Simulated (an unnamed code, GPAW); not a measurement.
## A Cu chain with a Zn atom on top of one atom: transmission at several levels

Wanted: the zero-bias transmission of a Cu chain with a Zn atom on top of one atom on a ladder of levels, with run times.

Main program and level: GPAW 26.7.0 and the unnamed code; unnamed-code plane waves; Landauer transmission by layers, zero bias, in the first sound run; inputs show where later runs differ.

**1. Set-up**

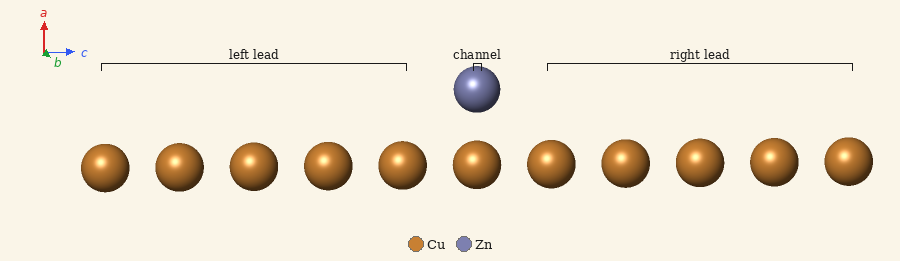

The cell as given, from the side, with the c axis across the page (copper orange, zinc blue).

The cell holds 12 atoms: 11 Cu and 1 Zn. Cell: a = 9.000 Å, b = 9.000 Å, c = 25.300 Å, α = 90.0°, β = 90.0°, γ = 90.0°. Regions: left lead, 5 atoms (5 Cu); channel, 2 atoms (1 Cu and 1 Zn); right lead, 5 atoms (5 Cu). Vacuum lies along a and b. The structure is stacked along c, and the current runs across the ab planes.

**2. Plane waves, PBE**

A plane-wave run comes first: its basis does not favour the atoms, so it serves as the reference for the orbital bases.

Contents of input.yaml:

```yaml
crystal:
  lattice:
    - [9.0, 0.0, 0.0]
    - [0.0, 9.0, 0.0]
    - [0.0, 0.0, 25.3]
  atoms:
    - { symbol: Cu, position: [0.5, 0.5, 0.0454545455] }
    - { symbol: Cu, position: [0.5, 0.5, 0.1363636364] }
    - { symbol: Cu, position: [0.5, 0.5, 0.2272727273] }
    - { symbol: Cu, position: [0.5, 0.5, 0.3181818182] }
    - { symbol: Cu, position: [0.5, 0.5, 0.4090909091] }
    - { symbol: Cu, position: [0.5, 0.5, 0.5] }
    - { symbol: Zn, position: [0.758611111, 0.5, 0.5] }
    - { symbol: Cu, position: [0.5, 0.5, 0.5909090909] }
    - { symbol: Cu, position: [0.5, 0.5, 0.6818181818] }
    - { symbol: Cu, position: [0.5, 0.5, 0.7727272727] }
    - { symbol: Cu, position: [0.5, 0.5, 0.8636363636] }
    - { symbol: Cu, position: [0.5, 0.5, 0.9545454545] }
kpoints:
  mp_grid: { grid: [1, 1, 3] }
hamiltonian:
  xc: pbe
scf:
  occupations: { method: fermi_dirac, width: 0.1 }
output:
  transmission:
    leads: [[0, 1]]
    e_range: [-2, 2]
    de: 0.05
    kmesh: [1, 1]
    reduced_basis: true
  write_potential: true
  write_density: true
  volumetric_format: npy
  elf: true
```

Run with:

```console
$ dft run input.yaml --threads 2 --pin off --max-ram 4096MiB --backend cpu --events-out ev --progress --plain --runs-dir out
```

Numbers of over 12 decimals in the logs are rounded to 6 here.

What it wrote:

```text
Engine: dft, x86_64-unknown-linux-gnu
Pseudopotentials: kind: paw
Pseudopotential: Cu, paw, valence charge 19, recommended cutoff 420 eV (normal), Cu.paw
Pseudopotential: Zn, paw, valence charge 12, recommended cutoff 420 eV (normal), Zn.paw
Functional definition: PBE
  parameter kappa = 0.804
  parameter beta = 0.066725
  exchange = pbe_x(kappa = kappa, mu = beta*pi^2/3)
  correlation = pbe_c(beta = beta)
Crystal: 12 atoms, lattice volume = 2049.300 Å³
Basis set: ecut = 420 eV, 40001 PW (Γ)
Bands: 133, of which v1, the nominal top of the filled ones, is band 111 counted from 1 (110 counted from 0)
Symmetry: 4 space group operations
Space group: Pmm2 (ITA 25), of the structure as read, at distance tolerance 1.3e-4 Å
k-points: 2 of 3
Non-local potential: Cu, projectors of the file, l = 0: 3, l = 1: 2, l = 2: 3, l = 3: 1
Non-local potential: Zn, projectors of the file, l = 0: 2, l = 1: 2, l = 2: 3, l = 3: 1
PAW form: soft (Blöchl's): semilocal exchange-correlation on the pseudo side does not see the compensation charge
PAW one-centre angular grid: Cu, 590 points (default); XC on 64 Gauss nodes
PAW one-centre angular grid: Zn, 590 points (default); XC on 64 Gauss nodes
Initial density: superposition of atomic densities (neutral atoms: chi_scale 0, normalization atom), corrected by the library's trained network
Initial wavefunctions: pseudopotential atomic-orbital guess
Functional: x = pbe(κ = 0.804, μ = 0.219515), c = pbe(β = 0.066725)
SCF iter   1: F=—  HF=-76173.619121 eV  |F-HF|=—  |Δ(HF+E_count)|=         —  Δρ=3.06e-3  dr2=1.18e0  ethr=1.77e-3  ⟨swp⟩=9.0  Hψ=1224  notcnv=0  defer=3
preconditioner: auto → LDOS  [metal: Δε(μ)=0.229 eV  Ē_g=5.039 eV  σ=0.100 eV  W_gap=0.49  n_scr=242 (ndim 8)  ℏωp=9.5 eV  f_vac=0.789  D(μ)=10.68/eV (n_scr^D=26)  β→1.0]
SCF iter   2: F=—  HF=-76173.569656 eV  |F-HF|=—  |Δ(HF+E_count)|=   4.95e-2  Δρ=3.19e-3  dr2=1.71e-1  ethr=5.33e-4  ⟨swp⟩=2.0  Hψ=443  notcnv=0  defer=20
SCF iter   3: F=—  HF=-76173.574979 eV  |F-HF|=—  |Δ(HF+E_count)|=   5.32e-3  Δρ=1.52e-3  dr2=2.53e-2  ethr=7.73e-5  ⟨swp⟩=2.0  Hψ=491  notcnv=0  defer=20
SCF iter   4: F=—  HF=-76173.581417 eV  |F-HF|=—  |Δ(HF+E_count)|=   6.44e-3  Δρ=3.34e-4  dr2=2.65e-3  ethr=1.15e-5  ⟨swp⟩=2.0  Hψ=495  notcnv=0  defer=20
SCF iter   5: F=—  HF=-76173.584454 eV  |F-HF|=—  |Δ(HF+E_count)|=   3.04e-3  Δρ=2.03e-4  dr2=8.56e-4  ethr=1.20e-6  ⟨swp⟩=2.0  Hψ=400  notcnv=0  defer=20
SCF iter   6: F=—  HF=-76173.585381 eV  |F-HF|=—  |Δ(HF+E_count)|=   9.27e-4  Δρ=1.01e-4  dr2=2.35e-4  ethr=3.87e-7  ⟨swp⟩=2.0  Hψ=371  notcnv=0  defer=20
SCF iter   7: F=—  HF=-76173.585556 eV  |F-HF|=—  |Δ(HF+E_count)|=   1.76e-4  Δρ=6.46e-5  dr2=9.86e-5  ethr=1.06e-7  ⟨swp⟩=2.0  Hψ=371  notcnv=0  defer=20
SCF iter   8: F=—  HF=-76173.585830 eV  |F-HF|=—  |Δ(HF+E_count)|=   2.73e-4  Δρ=2.45e-5  dr2=1.85e-5  ethr=4.46e-8  ⟨swp⟩=2.0  Hψ=323  notcnv=0  defer=20
SCF iter   9: F=—  HF=-76173.585845 eV  |F-HF|=—  |Δ(HF+E_count)|=   1.56e-5  Δρ=1.30e-5  dr2=4.10e-6  ethr=8.35e-9  ⟨swp⟩=2.0  Hψ=371  notcnv=0  defer=20
SCF iter  10: F=—  HF=-76173.585847 eV  |F-HF|=—  |Δ(HF+E_count)|=   1.64e-6  Δρ=7.16e-6  dr2=1.41e-6  ethr=1.86e-9  ⟨swp⟩=2.0  Hψ=355  notcnv=0  defer=20
SCF iter  11: F=—  HF=-76173.585848 eV  |F-HF|=—  |Δ(HF+E_count)|=   1.41e-6  Δρ=4.40e-6  dr2=5.43e-7  ethr=6.36e-10  ⟨swp⟩=2.0  Hψ=340  notcnv=0  defer=20
SCF iter  12: F=—  HF=-76173.585848 eV  |F-HF|=—  |Δ(HF+E_count)|=   7.63e-8  Δρ=2.56e-6  dr2=1.60e-7  ethr=2.46e-10  ⟨swp⟩=2.0  Hψ=371  notcnv=0  defer=20
SCF iter  13: F=-76173.585848 eV  HF=-76173.585848 eV  |F-HF|=9.30e-8  |Δ(HF+E_count)|=   4.14e-8  Δρ=1.66e-6  dr2=5.99e-8  ethr=4.52e-11  ⟨swp⟩=14.5  Hψ=856  notcnv=0
SCF 1 converged in 13 iterations: F = -76173.585848 eV  dr2 = 5.99e-8
  greatest PAW one-centre occupation: 1.000 electrons in one spin orbital (limit 2), on the Cu atom at site 8 (counted from 0), in its partial waves of l = 0
transmission: 4 of 33 steps passed
transmission: 7 of 33 steps passed
[...]
transmission: 33 of 33 steps passed
WARN: The output density's exchange-correlation potential varies sharply where the density is thin. Do not read a vacuum level from v_tot or v_xc, or from such a field of the output density. On a cell that repeats whose density bears no net charge and no dipole along the vacuum's axis use v_es (v_loc + v_h of the components); under efield.dipole_correction with no amplitude use v_es + v_field, which holds any externa [...]
SCF converged after 13 iterations
Free energy (F): -76173.585848 eV
Harris-Foulkes:  -76173.585848 eV  (|F-HF|=9.30e-8)
Internal energy: -76173.102917 eV  (E = F + TS)
E sigma→0 (E₀):  -76173.344382 eV
Entropy (-TS):   -0.482932 eV (-40.244 meV/atom)
Fermi energy:    -3.547136 eV
--- Per-component energies (eV) ---
  E_band       = -7928.122553
  E_kinetic    = 3429.857285
  E_local      = -114635.020434  (includes V_loc(G=0)·N_el)
  E_nonlocal   = 5012.508516
  E_hartree    = 52543.972997
  E_xc         = -1082.235383
  E_vxc        = -1266.816495  (∫ρ·V_xc dr)
  E_paw        = -20221.353229  (= ΣΔE_a)
  E_vpaw       = -5556.661352  (= ΣTr[D̂ρ^β])
  E_aug_tail   = 0.002689  (compensation charges beyond the density's cutoff)
  E_ewald      = -1220.835357
  E_smearing   = -0.482932  (= −TS)
  E_closure    = 0.000000  (closes the sum)
  Σ components = -76173.585848   (vs F -76173.585848, Δ=0.00e0)
--- Band table (eV) ---
  k-point 0: bands = [... 107 lower, -3.8287, -3.7683, -3.7614, -3.6735, -3.4516, -2.2393, -2.1340, -1.2202, ... 18 higher]
  k-point 1: bands = [... 107 lower, -3.8219, -3.7892, -3.7781, -3.6583, -3.2305, -2.7541, -1.5638, -1.2188, ... 18 higher]
--- Transmission ---
  basis      : 717 plane waves across, 33 finite elements along
  points     : 1, standing for a mesh of 1 x 1
  energies   : 81 from -2.000000 to 2.000000 eV about the Fermi level, 0.050000 eV apart; the leads are filled to 0.000000 eV, and channels, transmission and decay are at 0.000000 eV
  crystal 0  : Cu1, at the sites [0, 1], period 2.3000 Å, over 23.00 Å; its Hamiltonian steps by up to 10.4 meV
    offset         : up to 0.0000 Å between an atom of the period and one for which it stands
    channels       : 1.000000e0 a spin
    conductance    : none, the energies end too early or step too widely for 300 K: set another output.transmission.e_range or a lower de, or, where they end at an eighth of basis.ecutwfc, a higher one
  junction   : crystal 0 to crystal 0, 0.70 to 23.70 Å
    transmission   : 3.079500e-1 a spin
    conductance    : none, the energies end too early or step too widely for 300 K: set another output.transmission.e_range or a lower de, or, where they end at an eighth of basis.ecutwfc, a higher one
```

The job ended after 44 min (2 threads of AMD EPYC 7R43, shared host; peak memory 3.4 GiB).

Numbers from this step:

* free energy: -76173.5858 eV
* smearing term TS: 0.4829 eV
* symmetry operations: 4
* lead level: 0 eV from the Fermi level
* transmission at the Fermi level (one spin): 0.3080
* open channels of the lead at the Fermi level (one spin): 1
* step of the potential along the lead: 10.4 meV
* offset of the lead: 0 Å

One spin. Transmission, zone mean against energy, zero at the Fermi level:

| energy (eV) | transmission, zone mean |
| --- | --- |
| -2.000 | 0.957 |
| -1.800 | 1.09 |
| -1.600 | 1.99 |
| -1.550 | 2.15 |
| -1.400 | 2.22 |
| -1.200 | 2.27 |
| -1.000 | 2.79 |
| -0.950 | 3.21 |
| -0.800 | 2.93 |
| -0.600 | 2.49 |
| -0.400 | 2.00 |
| -0.200 | 0.690 |
| 0.000 | 0.308 |
| 0.200 | 0.794 |
| 0.400 | 0.905 |
| 0.600 | 0.939 |
| 0.800 | 0.954 |
| 1.000 | 0.962 |
| 1.200 | 0.966 |
| 1.400 | 0.967 |
| 1.600 | 0.966 |
| 1.800 | 0.962 |
| 2.000 | 0.955 |

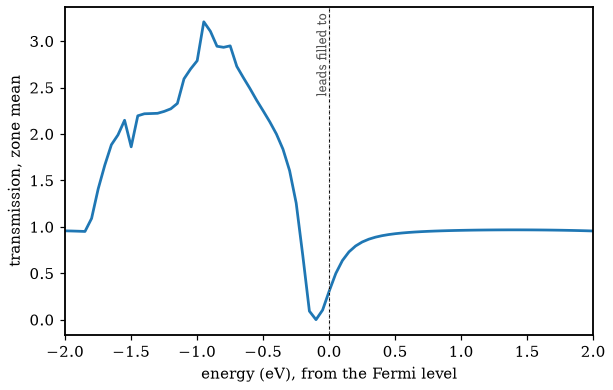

Transmission, zone mean, plotted against energy.

One spin. Open channels, zone mean against energy, zero at the Fermi level:

| energy (eV) | open channels, zone mean |
| --- | --- |
| -2.000 | 1 |
| -1.800 | 3 |
| -1.600 | 3 |
| -1.400 | 3 |
| -1.200 | 3 |
| -1.000 | 4 |
| -0.800 | 6 |
| -0.600 | 6 |
| -0.400 | 4 |
| -0.200 | 3 |
| 0.000 | 1 |
| 0.200 | 1 |
| 0.400 | 1 |
| 0.600 | 1 |
| 0.800 | 1 |
| 1.000 | 1 |
| 1.200 | 1 |
| 1.400 | 1 |
| 1.600 | 1 |
| 1.800 | 1 |
| 2.000 | 1 |

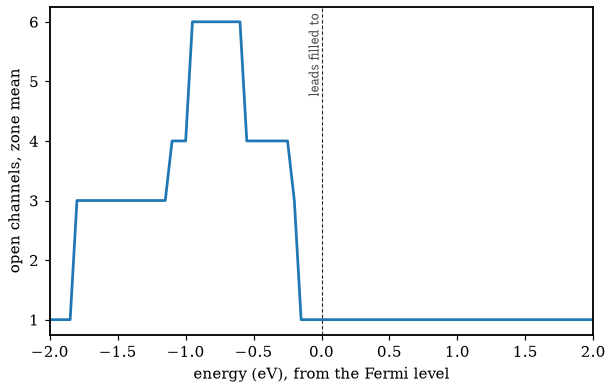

Open channels, zone mean, plotted against energy.

Crystal 0, spin -, k parallel (0, 0); distinct values, listed up to 1.5 1/Å. The Im kz of the slowest decaying states by energy, zero at the Fermi level:

| energy (eV) | decay 1 (Å⁻¹) | decay 2 (Å⁻¹) | decay 3 (Å⁻¹) | decay 4 (Å⁻¹) |
| --- | --- | --- | --- | --- |
| -2.0000 | 0.332 | 0.332 | 0.669 | 1.11 |
| -1.7500 | 0.570 | 1.01 | 1.01 | 1.29 |
| -1.5000 | 0.441 | 0.883 | 0.884 | 1.27 |
| -1.2500 | 0.240 | 0.693 | 0.694 | 1.25 |
| -1.0000 | 0.294 | 0.295 | 1.23 | 1.24 |
| -0.7500 | 1.21 | 1.21 | 1.21 | 1.33 |
| -0.5000 | 0.405 | 0.405 | 1.18 | 1.19 |
| -0.2500 | 0.741 | 0.741 | 1.16 | 1.16 |
| 0.0000 | 0.222 | 0.222 | 0.333 | 0.922 |
| 0.2500 | 0.317 | 0.317 | 0.468 | 1.05 |
| 0.5000 | 0.372 | 0.372 | 0.567 | 1.06 |
| 0.7500 | 0.403 | 0.403 | 0.645 | 1.03 |
| 1.0000 | 0.419 | 0.710 | 0.996 | 1.07 |
| 1.2500 | 0.422 | 0.422 | 0.765 | 0.961 |
| 1.5000 | 0.414 | 0.414 | 0.813 | 0.924 |
| 1.7500 | 0.395 | 0.855 | 0.887 | 1.02 |
| 2.0000 | 0.365 | 0.847 | 0.893 | 0.999 |

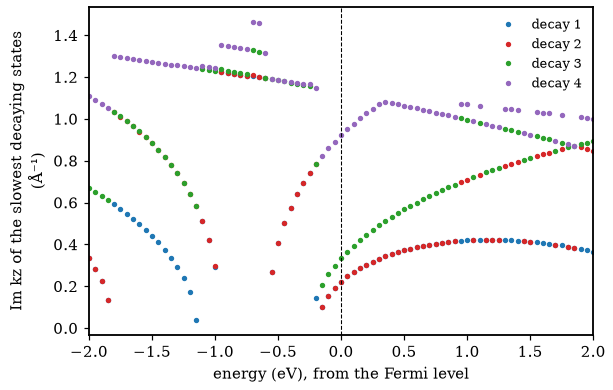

Im kz of the slowest decaying states against energy.

Crystal 0, spin -, k parallel (0, 0). Table of Re kz of states that move upwards by energy, zero at the Fermi level:

| energy (eV) | channel 1 (Å⁻¹) | channel 2 (Å⁻¹) | channel 3 (Å⁻¹) | channel 4 (Å⁻¹) | channel 5 (Å⁻¹) | channel 6 (Å⁻¹) |
| --- | --- | --- | --- | --- | --- | --- |
| -2.0000 | 0.572 | - | - | - | - | - |
| -1.7500 | -1.15 | -1.15 | 0.629 | - | - | - |
| -1.5000 | -0.907 | -0.907 | 0.685 | - | - | - |
| -1.2500 | -0.742 | -0.742 | 0.746 | - | - | - |
| -1.0000 | -0.601 | -0.601 | 0.289 | 0.815 | - | - |
| -0.7500 | -0.467 | -0.467 | 0.473 | 0.729 | 0.729 | 0.903 |
| -0.5000 | -0.326 | -0.326 | 0.594 | 1.03 | - | - |
| -0.2500 | -0.137 | -0.137 | 0.682 | 1.32 | - | - |
| 0.0000 | 0.748 | - | - | - | - | - |
| 0.2500 | 0.802 | - | - | - | - | - |
| 0.5000 | 0.847 | - | - | - | - | - |
| 0.7500 | 0.888 | - | - | - | - | - |
| 1.0000 | 0.925 | - | - | - | - | - |
| 1.2500 | 0.960 | - | - | - | - | - |
| 1.5000 | 0.993 | - | - | - | - | - |
| 1.7500 | 1.03 | - | - | - | - | - |
| 2.0000 | 1.06 | - | - | - | - | - |

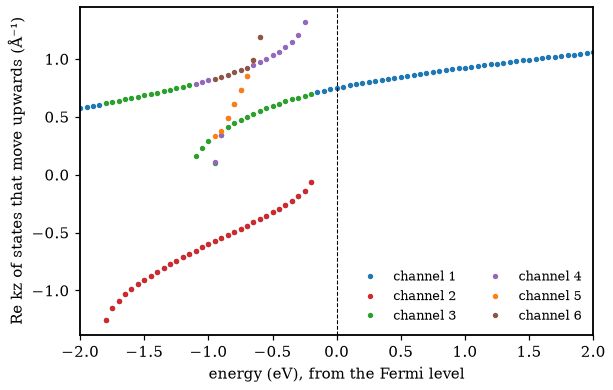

Re kz of states that move upwards against energy.

The electrostatic potential energy of an electron (with the applied field's), less the Fermi level, planar mean oscillates, so the rows of the table below give means over windows of 2.25 Å about each position, cut where the curve ends. Its maxima inside the range that stand out by 2 % of the span (Å: eV): 2.2: 4.91, 4.6: 4.88, 6.9: 4.84, 9.1: 4.74, 11.4: 4.35, 13.9: 4.35, 16.2: 4.74, 18.4: 4.84, 20.7: 4.88, 23.1: 4.91. Its minima: 1.1: 3.63, 3.5: 3.62, 5.8: 3.59, 8.0: 3.51, 10.4: 3.36, 12.7: 1.66, 14.9: 3.36, 17.3: 3.51, 19.5: 3.59, 21.8: 3.62, 24.2: 3.63.

Electrostatic potential energy of an electron (with the applied field's), less the Fermi level, planar mean against z; means over each step:

| z (Å) | electrostatic potential energy of an electron (with the applied field's), less the Fermi level, planar mean (eV) |
| --- | --- |
| 1.12 | 4.28 |
| 3.38 | 4.27 |
| 5.62 | 4.25 |
| 7.88 | 4.17 |
| 10.12 | 4.02 |
| 12.38 | 2.96 |
| 14.62 | 3.90 |
| 16.88 | 4.15 |
| 19.12 | 4.24 |
| 21.38 | 4.27 |
| 23.62 | 4.29 |

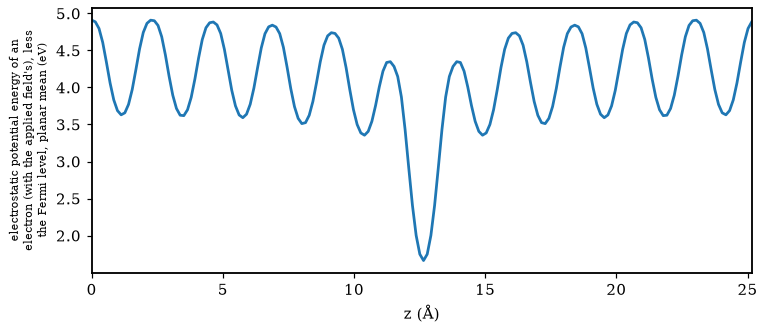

Electrostatic potential energy of an electron (with the applied field's), less the Fermi level, planar mean, plotted against z.

The valence density, planar mean oscillates, so the rows of the table below give means over windows of 2.25 Å about each position, cut where the curve ends. Its maxima inside the range that stand out by 2 % of the span (Å: e/Å³): 1.1: 0.329, 3.5: 0.320, 5.8: 0.330, 8.0: 0.327, 10.4: 0.324, 12.7: 0.527, 14.9: 0.324, 17.3: 0.327, 19.5: 0.330, 21.8: 0.320, 24.2: 0.329. Its minima: 2.2: 0.0132, 4.6: 0.0130, 6.9: 0.0131, 9.1: 0.0133, 11.4: 0.0182, 13.9: 0.0182, 16.2: 0.0133, 18.4: 0.0131, 20.7: 0.0130, 23.1: 0.0132.

Table of valence density, planar mean by z; means over each step:

| z (Å) | valence density, planar mean (e/Å³) |
| --- | --- |
| 1.12 | 0.104 |
| 3.38 | 0.104 |
| 5.62 | 0.104 |
| 7.88 | 0.104 |
| 10.12 | 0.105 |
| 12.38 | 0.166 |
| 14.62 | 0.106 |
| 16.88 | 0.104 |
| 19.12 | 0.104 |
| 21.38 | 0.104 |
| 23.62 | 0.103 |

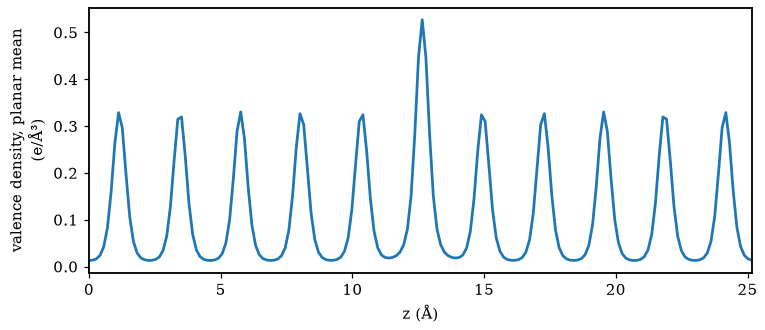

Valence density, planar mean, plotted against z.

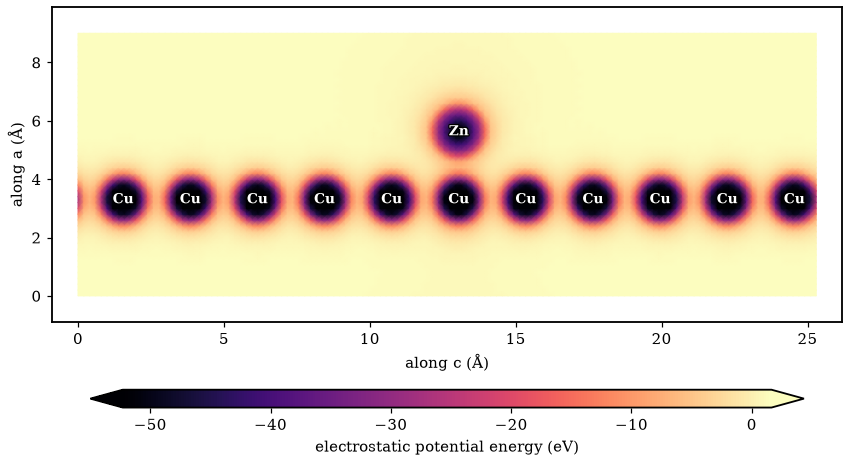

Electrostatic potential energy in the ca plane at fractional y = 0.500, with atoms of Cu and Zn within 0.2 Å of it. With pseudopotentials it is smooth inside the atoms' cores, unlike the true potential.

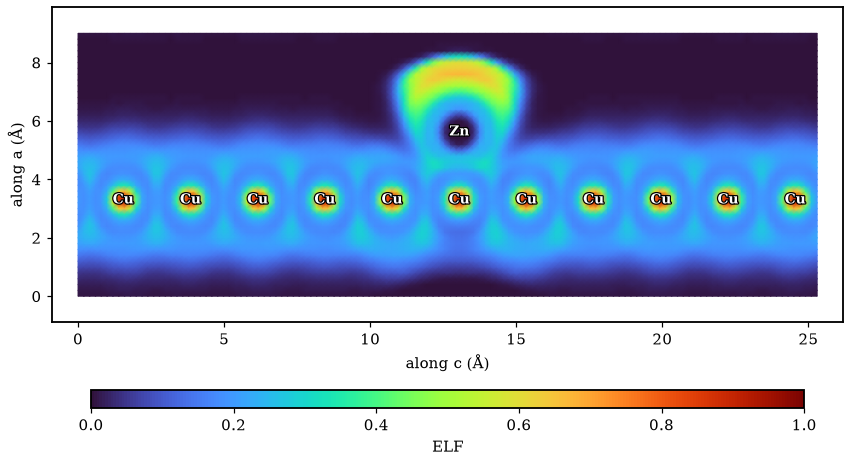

ELF in the ca plane at fractional y = 0.500, with atoms of Cu and Zn within 0.2 Å of it. It is the smooth field of the valence electrons, not physical close to the nuclei.

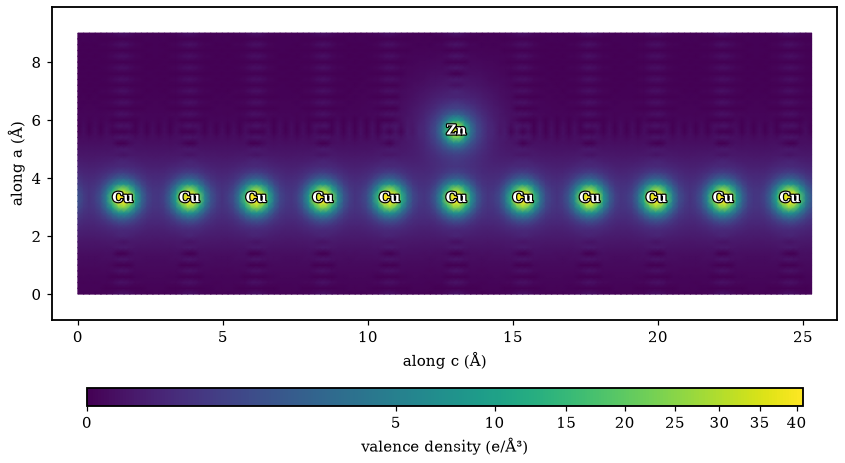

Valence density in the ca plane at fractional y = 0.500, with atoms of Cu and Zn within 0.2 Å of it. It is the smooth field of the valence electrons, not physical close to the nuclei. The colour scale is stretched toward low values.

T at the Fermi level is 0.308 of 1 open channels a spin.

(Part 1 of 3 ends here.)

[Logs are printed without paths, hosts, clocks, repeated set-up lines and the standing remarks that a program may print on its own settings, such as how far it seeks lower states.]

[Hosts, paths, dates, database ids (printed as entryN), source tags and the programs' standing remarks are cut or masked in the printed files.]
